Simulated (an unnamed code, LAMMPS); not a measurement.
# How settings change the result for glassy 40SiO2-28Al2O3-16Li2O-16SrO (mol %) (85 atoms), part 3 of 3

One fixed geometry of glassy 40SiO2-28Al2O3-16Li2O-16SrO (mol %) (85 atoms) is solved on a ladder of settings. A setting counts as converged where the r.m.s. difference of forces stays under 1 % of the r.m.s. force.

unnamed code; Kohn-Sham DFT, PBE, PAW (set soft_2), plane waves.

The cell: 10 Si, 14 Al, 8 Li, 4 Sr and 49 O. The quench rate of 6 K/ps far exceeds what a furnace or splat quench reaches. The network of bonds at the start is that of the classical potential that made the cell. Sampling is at Γ alone, for a cell whose shortest periodic width is 10 Å.

So far. Step 6 (Support functions low): Forces differ from the reference by 0.70 meV/Å r.m.s., 0.084 % of their size, well within a tolerance of 1 %; the energy by -4.3 meV/atom. It took 1.9 min and 12 cycles; the reference's time can't be set against it, since the two runs asked for unlike analyses. Step 7 (Own harder PAW set (930 eV)): Forces differ from the reference by 6.5 meV/Å r.m.s., 0.78 % of their size; the pressure by -0.026 GPa and the gap by +0.011 eV.

## (8) Other settings

This functional strengthens the gradient correction of exchange, which tends to weaken binding against PBE. Changed here: crystal.symmetry.detect = false, hamiltonian.xc = "rpbe" and scf.initial_density.chi_scale = 0.0.

This step: Kohn-Sham DFT, RPBE, PAW (set soft_2), plane waves (unnamed code).

Contents of input.yaml:

```yaml
crystal:
  lattice:
    - [9.7755, 0.0, 0.0]
    - [0.0, 9.7755, 0.0]
    - [0.0, 0.0, 9.7755]
  atoms:
    [... the 85 atom lines of step 3 ...]
  symmetry: { detect: false }
kpoints:
  mp_grid: { grid: [1, 1, 1] }
hamiltonian:
  xc: rpbe
scf:
  occupations: { method: fixed }
  initial_density: { chi_scale: 0.0 }
output:
  forces: true
  stress: true
  populations: true
  dos:
    method: { smearing: { sigma: 0.08 } }
    de: 0.1
    projected: { site_lists: { Al: [Al], Li: [Li], O: [O], Si: [Si], Sr: [Sr] } }
  eigenvalues: true
```

Command:

```sh
> dft run input.yaml --threads 4 --pin off --max-ram 8192MiB --backend cpu --events-out ev --progress --plain --runs-dir out
```

Numbers of over 12 decimals in the logs are rounded to 6 here.

What it wrote:

```text
[...]
Crystal: 85 atoms, lattice volume = 934.151 Å³
Basis set: ecut = 420 eV, 18277 PW (Γ), exchange–correlation on 144×144×144 points (8 copies of the dense FFT grid, shifted against one another)
Bands: 305, of which v1, the nominal top of the filled ones, is band 220 counted from 1 (219 counted from 0)
Symmetry: 1 space group operations
k-points: 1
[...]
SCF iter   1: F=—  HF=-57878.410888 eV  |F-HF|=—  |Δ(HF+E_count)|=         —  Δρ=1.73e-1  dr2=2.78e2  ethr=3.10e-3  ⟨swp⟩=5.0  Hψ=1103  notcnv=0  defer=82
[...]
SCF iter  11: F=—  HF=-57795.826852 eV  |F-HF|=—  |Δ(HF+E_count)|=   3.72e-6  Δρ=6.12e-6  dr2=3.28e-7  ethr=5.39e-10  ⟨swp⟩=2.0  Hψ=431  notcnv=0  defer=83
SCF iter  12: F=-57795.826852 eV  HF=-57795.826852 eV  |F-HF|=1.48e-8  |Δ(HF+E_count)|=   3.79e-7  Δρ=2.68e-6  dr2=5.65e-8  ethr=2.27e-11  ⟨swp⟩=18.0  Hψ=2266  notcnv=0
SCF 1 converged in 12 iterations: F = -57795.826852 eV  dr2 = 5.65e-8
[...]
SCF converged after 12 iterations
Free energy (F): -57795.826852 eV
[...]
Internal energy: -57795.826852 eV  (E = F + TS)
E sigma→0 (E₀):  -57795.826852 eV
Fermi energy:    5.947481 eV
[...]
Σ components = -57795.826852   (vs F -57795.826852, Δ=0.00e0)
--- Forces (eV/Å), atoms counted from 1 ---
  atom   1  Si    -0.73761797     0.67830331     0.22503629
  atom   2  Si     0.31656285    -0.48869133     0.08372896
  atom   3  Si    -1.69842986     0.69247502    -0.27588302
  atom   4  Si     1.25359418     0.27007100     0.53137828
[...]
atom  85  O     -0.10233970     1.35600084    -1.93650128
  max |Σ_I F_I| component: 4.95e-5 eV/Å
--- Stress (GPa, compression-positive) ---
       13.162733       0.448079      -0.240599
        0.448086      13.183224       0.118976
       -0.240585       0.118988      14.404705
  P = ⅓ Tr σ = 13.5836 GPa (135.836 kbar)
--- Band table (eV) ---
[...]
--- Löwdin populations: 85 sites ---
  site symbol       q [e]
     0     Si      2.3033
     1     Si      2.3173
     2     Si      2.2911
[...]
84      O      6.9190
  spilling = 0.011091 (of n_electrons = 440.000000)
```

Run time: 15 s. Hardware: 4 threads of Arm Neoverse V1, shared host; peak memory 1.2 GiB; 58 s of CPU time.

Forces differ from the reference by 46 meV/Å r.m.s., 5.6 % of their size; the pressure by +4.0 GPa and the gap by +0.16 eV.

## (9) All settings compared

Differences are against the plane-wave reference (Kohn-Sham DFT, PBE, PAW (set soft_2), plane waves), whose r.m.s. force component is 0.831 eV/Å. Energies are set beside the reference only for runs with its functional, potentials and electron count. Times are for 4 threads of Arm Neoverse V1, shared host. The reference's time includes grids, which some other runs skip.

```csv
run,"Δ force, r.m.s. (meV/Å)",share of r.m.s. force (%),Δ energy (meV/atom),Δ pressure (GPa),Δ gap (eV),cycles,time,host memory (GiB)
reference,-,-,-,-,-,9,14 s,1.2
functional HSE06,146,17.5,-,-5.11,1.67,14,2.7 min,2.6
functional BLYP,35.3,4.25,-,2.13,0.122,9,13 s,1.2
support functions low,0.696,0.0837,-4.32,0.006,3.0e-4,12,1.9 min,2.3
own harder PAW set (930 eV),6.45,0.776,-,-0.0264,0.0111,12,54 s,3.9
"crystal.symmetry.detect = false, hamiltonian.xc = "rpbe" and scf.initial_density.chi_scale = 0.0",46.3,5.57,-,4.00,0.160,12,15 s,1.2
```

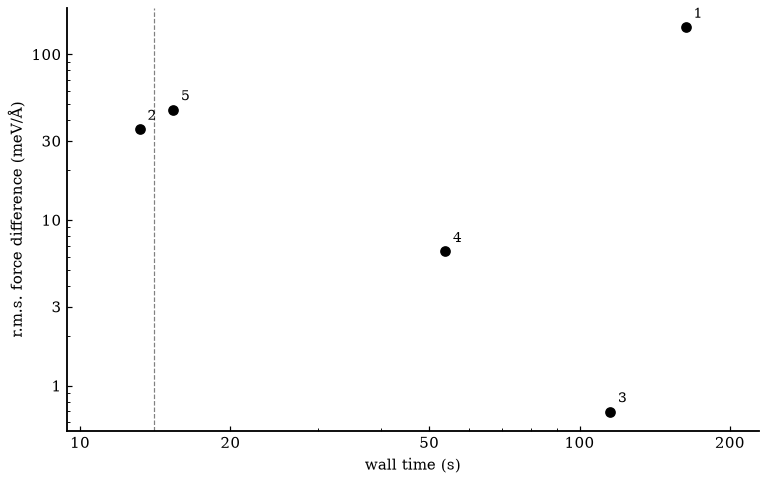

Force difference from the reference against wall time; the dashed line marks the reference's time. Points: 1 functional HSE06; 2 functional BLYP; 3 support functions low; 4 own harder PAW set (930 eV); 5 crystal.symmetry.detect = false, hamiltonian.xc = "rpbe" and scf.initial_density.chi_scale = 0.0.

## (10) What the reference run shows

With the settings judged, the reference run is read for its physics.

Length of the force by element:

```csv
element,coordination,atoms,mean length of the force (eV/Å),spread,least,most
Al,all,14,0.867,0.423,0.217,1.71
Li,all,8,0.734,0.225,0.428,1.22
O,all,49,1.55,0.671,0.571,3.34
Si,all,10,1.18,0.413,0.571,1.85
Sr,all,4,0.786,0.300,0.548,1.29
```

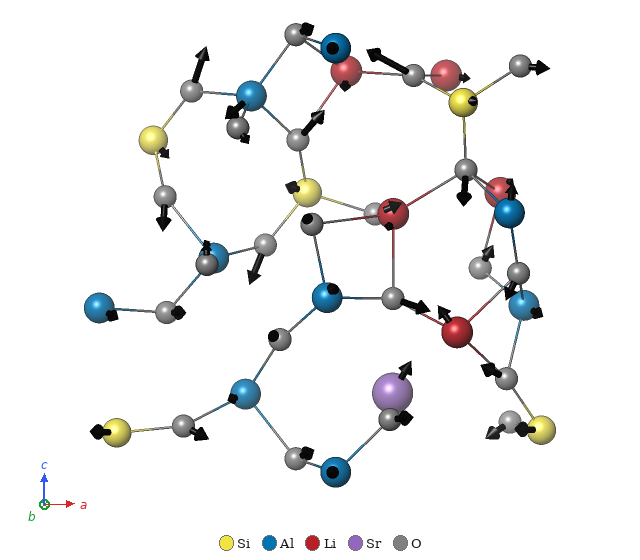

Forces as arrows; the longest in the cell is 3.34 eV/Å. Drawn is a slice 4 Å thick, seen along the normal of the ac plane.

Löwdin charges by element (they lack the spilled electrons, 0.058 e an atom on average):

```csv
element,coordination,atoms,mean charge (e),spread,least,most
Al,all,14,1.29,0.0324,1.24,1.34
Li,all,8,0.797,0.0196,0.769,0.825
O,all,49,-0.892,0.0635,-1.09,-0.789
Si,all,10,1.68,0.0265,1.62,1.72
Sr,all,4,1.86,0.0113,1.84,1.87
```

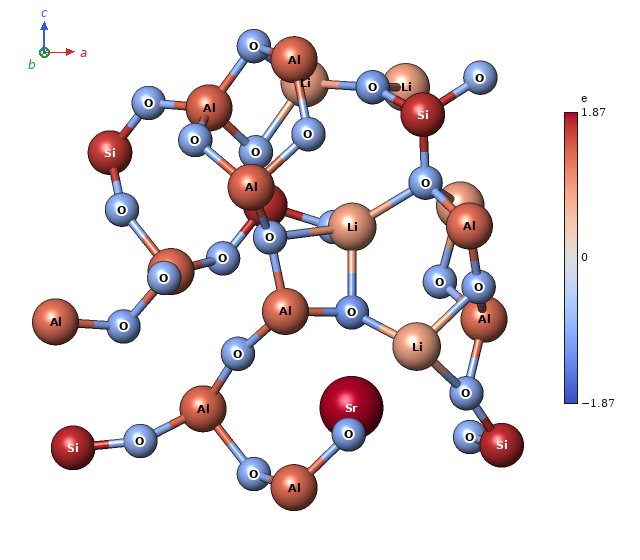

Atoms coloured by Löwdin charge. Drawn is a slice 4 Å thick, seen along the normal of the ac plane.

States in the cell by windows of 1 eV, zero at the Fermi level; the larger projections on atomic orbitals stand beside the total:

```csv
from (eV),to (eV),total,O p
-10,-9,1.9,1.3
-9,-8,6.1,4.1
-8,-7,9.2,6.6
-7,-6,21.1,15.9
-6,-5,26.8,20.9
-5,-4,40.6,33.1
-4,-3,50.3,44.2
-3,-2,51.0,47.2
-2,-1,54.9,52.0
-1,0,30.8,29.5
0,1,1.2,1.1
1,3,0.0,0.0
3,4,0.3,0.0
4,5,1.7,0.0
```

With fixed occupations the program's Fermi level is the highest filled level; weight inside the gap is the broadening of levels at its edges.

Between -26 and -10 eV lie 122 more states.

The stored curve holds about 416 of the 440 electrons; the rest, give or take the few that broadening carries across the Fermi level, lie in deeper levels below its range.

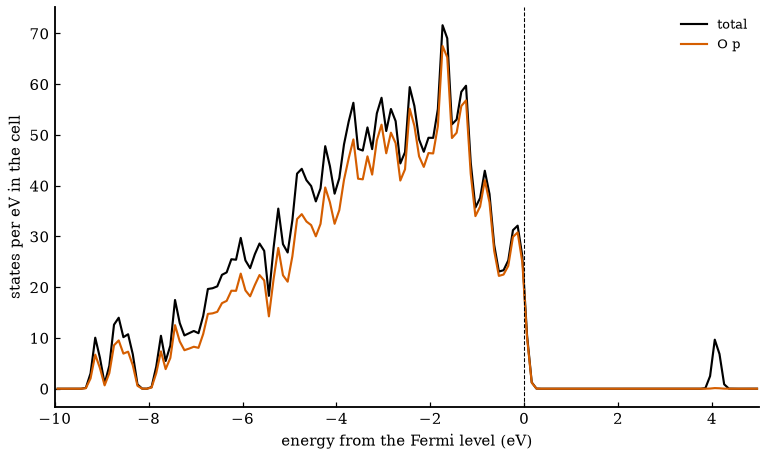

Total and projected density of states, with the broadening of the input.

The levels nearest the highest filled one (over half full), pooled over k-points and spins:

```csv
level less the highest filled one (eV),occupation
-0.298,2
-0.261,2
-0.186,2
-0.126,2
-0.0713,2
0,2
4.09,0
5.25,0
5.59,0
5.78,0
5.91,0
5.97,0
```

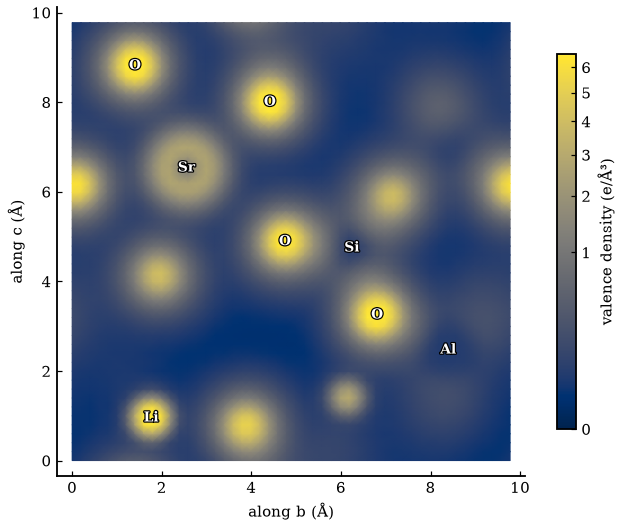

Valence density in the bc plane at fractional x = 0.673, with atoms of Si and Al and Li and Sr and O within 0.2 Å of it. It is the smooth field of the valence electrons, not physical close to the nuclei. The map starts off the cell's origin, so that atoms lie inside it. The colour scale is stretched toward low values.

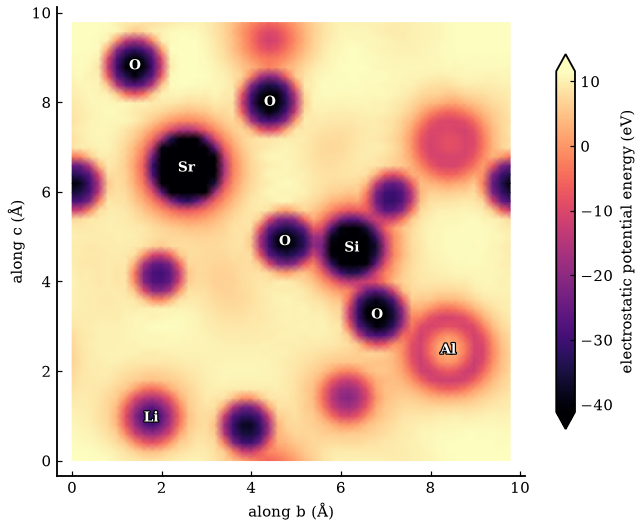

Electrostatic potential energy in the bc plane at fractional x = 0.673, with atoms of Si and Al and Li and Sr and O within 0.2 Å of it. With pseudopotentials it is smooth inside the atoms' cores, unlike the true potential. The map starts off the cell's origin, so that atoms lie inside it.

Mean Löwdin charges: Al +1.29, Li +0.80, O -0.89, Si +1.68, Sr +1.86 e (they miss 1.1 % of the electrons, so they add up to more than the cell's charge).

## (11) Structure statistics

These statistics describe the geometry on which the runs were made.

Density 3.29 g/cm³, 10.99 Å³ an atom.

g(r), total and by pair (bins of 0.2 Å):

```csv
r (Å),total,O-O,O-Al,O-Si,O-Li,O-Sr,Al-Al
1.50,0.71,0.00,0.00,5.25,0.00,0.00,0.00
1.70,2.29,0.00,7.43,6.46,0.00,0.00,0.00
1.90,0.89,0.00,2.51,0.00,3.77,0.00,0.00
2.10,0.41,0.00,0.13,0.00,3.30,0.00,0.00
2.30,0.07,0.00,0.00,0.00,0.35,0.34,0.00
2.50,0.69,1.29,0.18,0.00,0.29,2.34,0.00
2.70,1.67,3.50,0.38,0.11,0.76,3.08,1.04
2.90,1.19,2.07,0.38,0.35,0.46,1.35,2.72
3.10,1.09,0.94,0.79,0.62,0.20,1.56,2.00
3.30,1.24,1.18,0.85,0.83,1.31,0.70,4.17
3.50,0.93,0.97,0.92,0.87,1.08,0.91,0.30
3.70,0.95,0.45,1.42,1.49,0.83,0.54,0.84
3.90,0.96,0.51,1.14,1.60,1.54,0.52,1.00
4.10,0.90,0.35,1.58,1.44,0.95,0.33,0.91
4.30,1.21,0.58,2.12,1.77,1.58,1.14,0.41
4.50,1.04,0.82,1.23,1.01,1.46,1.33,0.56
4.70,0.86,1.18,0.45,0.96,0.60,1.28,1.21
```

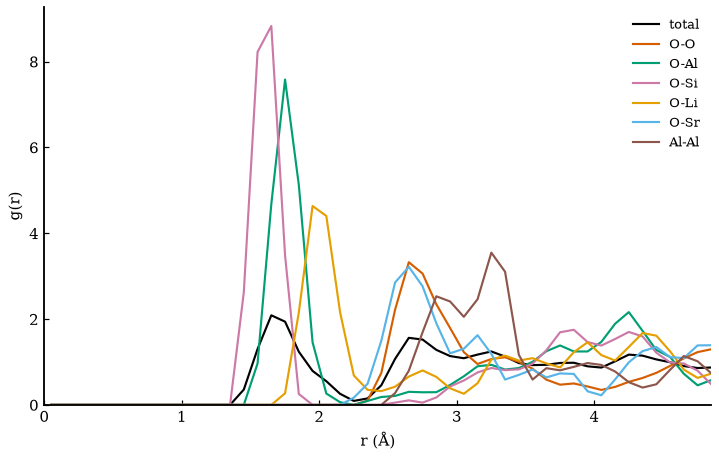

Pair distribution functions, lightly smoothed.

Local excerpt of 13 atoms (numbers count through the whole input) about O53, which bears the longest force; x, y, z are measured from there.

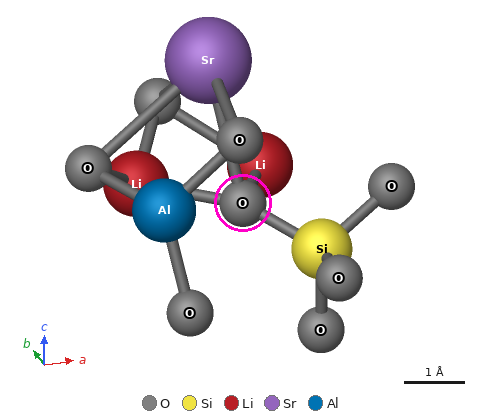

The atoms of the table, within 3.0 Å (arrows a, b, c point along x, y, z); some may hide others; the central atom is ringed.

```csv
atom,x,y,z,distance (Å),Löwdin charge (e),Fx,Fy,Fz (eV/Å)
O53,0.00,0.00,0.00,0.00,-1.00,-2.25,2.20,1.13
Si2,1.07,-0.99,-0.55,1.56,1.67,0.32,-0.46,0.09
Li26,-1.46,1.29,-0.01,1.95,0.79,-0.03,0.34,-0.62
Li29,0.88,1.82,-0.17,2.03,0.78,0.68,0.00,-0.09
O48,2.42,-0.57,0.25,2.50,-0.79,1.23,-0.49,-0.08
Sr33,-0.44,0.61,2.40,2.52,1.86,0.62,-0.22,1.11
O85,1.15,-0.75,-2.12,2.53,-0.91,-0.04,1.25,-1.84
Al14,-1.91,-1.63,0.78,2.63,1.29,-0.21,-0.86,0.07
O44,0.87,-2.57,-0.39,2.74,-0.89,-0.15,-1.88,0.29
O55,-0.68,-1.87,2.01,2.83,-0.96,1.08,0.97,0.01
O64,-2.71,0.03,0.95,2.87,-0.90,0.79,0.78,0.28
O83,-1.62,-2.22,-0.87,2.88,-0.85,0.35,-0.19,-0.40
O39,-0.61,2.81,0.76,2.97,-1.00,-0.75,-3.14,-0.08
```

## (12) Outcome

| Property | Result |
| --- | --- |
| free energy per atom | -677.7465 eV/atom |
| pressure | 9.583 GPa |
| r.m.s. force component | 0.831 eV/Å |
| gap (highest filled to lowest empty level) | 4.09 eV |
| wall time of the 6 DFT runs | 6.2 min |

In words: No finished run tests a higher cutoff or a denser k-mesh on its own, so convergence there is open. Of the numerical variants, support functions low (0.084 %) stays within 1 % of the reference. Among the changes of functional, dispersion, potentials or spin set against this reference that can be judged, functional HSE06 moves the forces most, by 146 meV/Å r.m.s. (18 %). Left aside here: crystal.symmetry.detect = false, hamiltonian.xc = "rpbe" and scf.initial_density.chi_scale = 0.0 (46 meV/Å). At 85 atoms the run with support functions low takes roughly 8.2 times the time of plane waves (whose run also made extra analyses, so the like-for-like ratio is larger), in 12 SCF cycles against 9. Differences between support functions and plane waves include what basis error the plane-wave run still has. The gap changes by +1.67 eV with HSE06.

The highest filled and lowest empty levels differ by 4.09 eV (at Γ alone); a semilocal functional tends to put such gaps too low. In a disordered cell it changes from sample to sample, and tail or defect levels can set it.

Caveats: The geometry was minimised with a classical potential after classical dynamics and isn't relaxed at this level: its force components are 0.83 eV/Å r.m.s. The pressure of 9.6 GPa belongs to a cell and atoms that aren't relaxed at this level.

[Logs are printed without paths, hosts, clocks, repeated set-up lines and the standing remarks that a program may print on its own settings, such as how far it seeks lower states.]

[Hosts, paths, dates, database ids (printed as entryN), source tags and the programs' standing remarks are cut or masked in the printed files.]
